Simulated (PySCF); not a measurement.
**Run report: C$_{2}$H$_{7}$FOSi$_{2}$, NMR shielding calculation**

System: C$_{2}$H$_{7}$FOSi$_{2}$.
Method: GIAO WP04/pcSseg-1 NMR shielding, non-relativistic, gas phase (PySCF 2.14.0).

The geometry comes from this level: PBE0-D3(BJ)/def2-SVP. Figures and captions count atoms from 1; the log counts them from 0 in places.

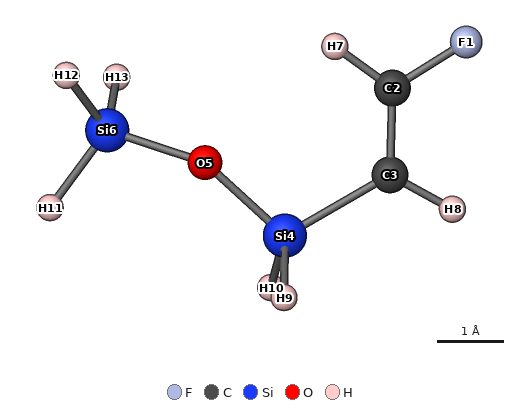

Fig. 1: The structure as given in the input (ball-and-stick view, seen at a tilt; atoms are numbered from 1 in the order of the input). Bond lengths as drawn: C–C 1.33 Å, C–F 1.33 Å, C–H 1.10 Å, C–Si 1.85 Å, H–Si 1.49 to 1.50 Å and O–Si 1.66 Å.

Summary

- outcome: converged
- total energy: −846.166504 hartree
- HOMO: −8.88 eV
- LUMO: −2.37 eV
- dipole moment: 1.38 D
- isotropic shielding, F: 253.3 ppm
- isotropic shielding, C: 3.1 to 69.6 ppm
- isotropic shielding, Si: 375.6 to 384.3 ppm
- isotropic shielding, O: 326.0 ppm
- isotropic shielding, H: 25.0 to 27.4 ppm
- hardware: 1 CPU thread, shared host
- wall time: 14 s
- peak memory: 0.91 GiB

The input
```
{"job": {"kind": "nmr", "xc": "WP04", "basis": "pcSseg-1", "pop": false}, "charge": 0, "multiplicity": 1}
F     -3.186231     1.507539     0.539150
C     -2.041892     0.907505     0.236070
C     -1.912443    -0.414838     0.148963
Si    -0.287551    -1.193972    -0.286135
O      0.828171     0.026607    -0.453524
Si     2.350965     0.546895    -0.052269
H     -1.230625     1.624270     0.069258
H     -2.803249    -1.026198     0.335889
H     -0.387447    -1.949757    -1.569517
H      0.147890    -2.146036     0.782615
H      3.319053    -0.591013    -0.076933
H      2.768748     1.579847    -1.041252
H      2.343479     1.146462     1.315951
```

The first line tells a small driver script what to run in PySCF; the rest is the geometry in Å.

Command:
```bash
OMP_NUM_THREADS=1 python <driver script> task.json out
```

What the program printed
```
coarse grid: 11936 points
cycle   1  E = -845.8254393231  dE =  4.998e-01  |g| = 1.287e+00  |ddm| = 3.297e+00
cycle   2  E = -845.0587396704  dE =  7.667e-01  |g| = 2.314e+00  |ddm| = 2.617e+00
cycle   3  E = -846.0828085818  dE = -1.024e+00  |g| = 2.857e-01  |ddm| = 2.162e+00
cycle   4  E = -846.0963629960  dE = -1.355e-02  |g| = 1.426e-01  |ddm| = 2.944e-01
cycle   5  E = -846.0995326116  dE = -3.170e-03  |g| = 4.078e-02  |ddm| = 9.537e-02
cycle   6  E = -846.0998808159  dE = -3.482e-04  |g| = 1.588e-02  |ddm| = 3.896e-02
cycle   7  E = -846.0999378224  dE = -5.701e-05  |g| = 5.566e-03  |ddm| = 1.522e-02
cycle   8  E = -846.0999443569  dE = -6.534e-06  |g| = 7.072e-04  |ddm| = 4.194e-03
final grid: 106688 points
cycle   9  E = -846.1664914137  dE = -2.636e-05  |g| = 8.091e-03  |ddm| = 1.975e-02
cycle  10  E = -846.1664695244  dE =  2.189e-05  |g| = 1.364e-02  |ddm| = 1.306e-02
cycle  11  E = -846.1665034281  dE = -3.390e-05  |g| = 1.511e-03  |ddm| = 8.684e-03
cycle  12  E = -846.1665039084  dE = -4.804e-07  |g| = 4.332e-04  |ddm| = 1.428e-03
cycle  13  E = -846.1665039487  dE = -4.030e-08  |g| = 1.516e-04  |ddm| = 3.955e-04
cycle  14  E = -846.1665039543  dE = -5.512e-09  |g| = 3.733e-05  |ddm| = 1.278e-04
cycle  15  E = -846.1665039545  dE = -2.324e-10  |g| = 1.685e-05  |ddm| = 3.176e-05
```

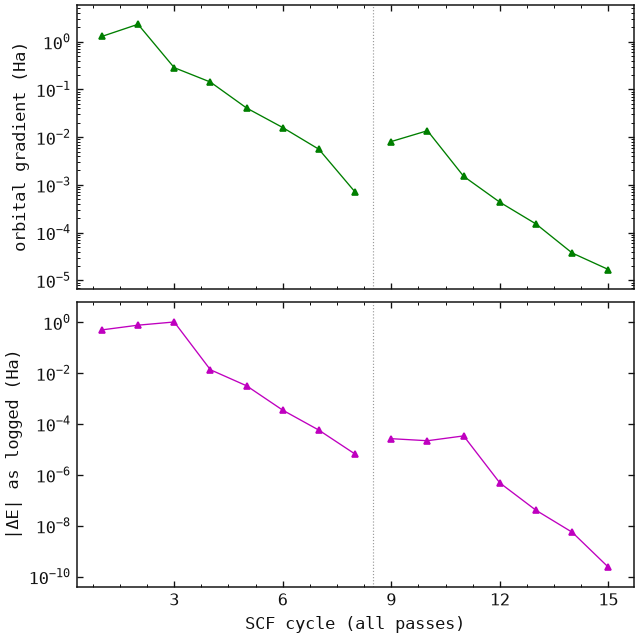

Fig. 2: Convergence of the self-consistent field: orbital gradient and size of the energy change against the SCF cycle. The dotted line marks the change from a coarse to the final integration grid. The first 8 cycles use a coarse grid, the final grid takes over at cycle 9, and the field converges after 15 cycles in all.

```
converged SCF energy = -846.1665039545

GIAO shielding tensors (ppm)
atom      isotropic    diamagn.    paramagn.     s11        s22        s33       span
  0 F      253.313     472.219    -218.906    123.505    255.667    380.766    257.260
  1 C        3.092     256.428    -253.336   -108.360     52.207     65.429    173.789
  2 C       69.554     264.672    -195.117    -26.830     84.326    151.167    177.997
  3 Si     375.552     882.174    -506.622    344.423    360.998    421.234     76.811
  4 O      325.957     404.457     -78.501    289.305    340.156    348.408     59.103
  5 Si     384.270     880.195    -495.925    348.579    358.001    446.229     97.650
  6 H       24.985      33.417      -8.432     21.111     24.456     29.389      8.278
  7 H       26.809      28.762      -1.953     25.557     26.045     28.825      3.267
  8 H       27.084      29.602      -2.518     23.916     25.436     31.901      7.986
  9 H       27.075      30.500      -3.426     23.964     25.716     31.544      7.580
 10 H       27.282      28.782      -1.500     24.152     25.731     31.962      7.810
 11 H       27.382      29.039      -1.658     24.322     25.675     32.147      7.824
 12 H       27.324      30.065      -2.742     24.104     25.942     31.925      7.822
```

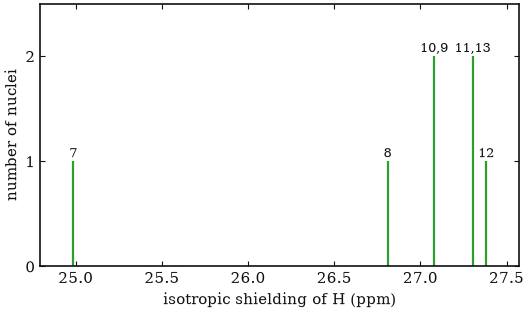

Fig. 3: Isotropic shieldings of the hydrogen nuclei in this fixed geometry, labelled by atom number; shielding grows to the right, so chemical shift grows to the left. The least shielded is H7 (25.0 ppm), the most shielded H12 (27.4 ppm).

Hardware used: one thread of Arm Neoverse V1. The machine was shared with other jobs.
